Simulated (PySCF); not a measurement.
```yaml
atoms:
  - { symbol: F, position_ang: [-3.2247, 1.3401, 0.3258] }
  - { symbol: C, position_ang: [-2.5296, 0.3508, -0.2524] }
  - { symbol: F, position_ang: [-3.3789, -0.6727, -0.4410] }
  - { symbol: F, position_ang: [-2.1689, 0.7855, -1.4763] }
  - { symbol: Si, position_ang: [-0.9637, -0.1566, 0.7644] }
  - { symbol: C, position_ang: [0.0604, -1.3817, -0.2675] }
  - { symbol: C, position_ang: [1.5477, -1.0063, -0.1664] }
  - { symbol: C, position_ang: [1.7885, 0.4872, -0.4323] }
  - { symbol: Si, position_ang: [0.6802, 1.5065, 0.7358] }
  - { symbol: H, position_ang: [-1.4520, -0.6814, 2.0724] }
  - { symbol: H, position_ang: [-0.1183, -2.4289, 0.0207] }
  - { symbol: H, position_ang: [-0.2813, -1.2753, -1.3123] }
  - { symbol: H, position_ang: [2.1411, -1.6193, -0.8660] }
  - { symbol: H, position_ang: [1.9209, -1.2607, 0.8424] }
  - { symbol: H, position_ang: [1.5014, 0.7363, -1.4692] }
  - { symbol: H, position_ang: [2.8527, 0.7498, -0.3249] }
  - { symbol: H, position_ang: [0.2722, 2.8322, 0.1847] }
  - { symbol: H, position_ang: [1.3218, 1.7019, 2.0733] }
```

Geometry: PBE0-D3(BJ)/def2-SVP.

The calculation used PBE0/pcSseg-1, SCF density, gas phase, non-relativistic in PySCF 2.14.0.

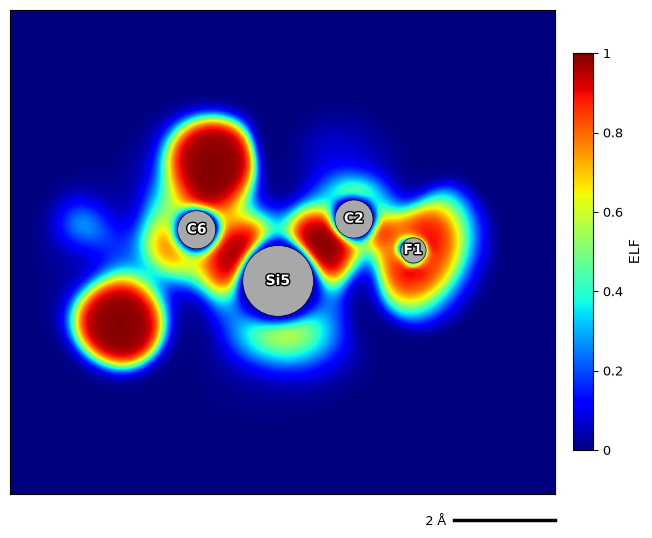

C₄H₉F₃Si₂. ELF on the plane of atoms C2, Si5 and C6. Grey discs cover the atomic cores.

### Interpret the plot.

The plane passes through F, C and Si nuclei. C–F (1.34 Å): the ELF peaks at about 0.85 between the atoms; a shared but strongly polarised pair. C–Si (1.90 Å): the ELF peaks at about 0.95 between the atoms (localised, covalent bonding). The ELF also peaks beside F1, away from the bonds: lone-pair regions.

Time and hardware: the PBE0/pcSseg-1 NMR shielding run behind this (18 atoms in its input) needed 1.9 min of wall time on one thread of Intel Xeon at 2.5 GHz, with a peak memory of 1 GiB. The host was shared with other jobs.
